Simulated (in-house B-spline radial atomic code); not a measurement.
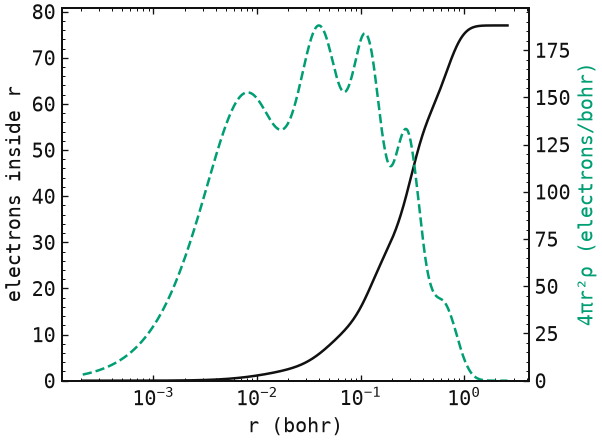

System: the Cm¹⁹⁺ ion, configuration [Xe] 4f13 5d10 (4f5/2: 5, 4f7/2: 8). Theory: Dirac-Hartree-Fock, average of configuration, Fermi nucleus, basis-set limit (computed with an in-house B-spline radial code).

The plot shows the number of electrons inside radius r (solid) and the radial density 4πr²ρ (dashed).

> Read the plot.

The count levels off at 77 electrons. Half of them lie within 0.264 bohr, 90 % within 0.739 bohr and 99 % within 1.13 bohr. The radial density has minima at 0.017, 0.070 and 0.20 bohr, where the count stands at 2.1, 10.9 and 30.1; these part the shells that the density resolves.

Timing: the run behind this needed 0.92 s (wall time) on one thread (processor not recorded).
